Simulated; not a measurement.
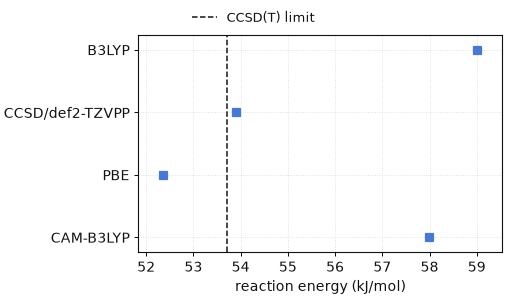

Electronic reaction energy of CH₅FSSn ([CH3][SnH]([F])[SH]) + CH₆FNSi (N[SiH2]CF) → CH₆FNSn ([CH3][SnH]([NH2])[F]) + CH₅FSSi (FC[SiH2]S) (SMILES in brackets) at several levels (functionals in def2-TZVPP unless a basis is named), isolated molecules at PBE0-D4 triple-zeta geometries, minima by their frequencies, no zero-point or thermal terms. The line is frozen-core CCSD(T) at the basis limit (MP2 extrapolated from triple and quadruple zeta, plus CCSD(T) less MP2 in a smaller set). The distance of CCSD/def2-TZVPP to the limit includes basis error. Core potentials past Kr.

> Which level comes closest to the line (CCSD(T) limit), and which misses most?

Closest CCSD/def2-TZVPP (53.9 kJ/mol), against 53.7 kJ/mol; farthest B3LYP (59.0 kJ/mol).

> What range do the values span, the line included?

From 52.4 kJ/mol (PBE) to 59.0 kJ/mol (B3LYP).

Known limits of this run: outer-core shells are correlated without core-valence functions, which makes the correlated values less sure; spin-orbit coupling is left out, and with Sn it can shift these values; one conformer of each flexible molecule.
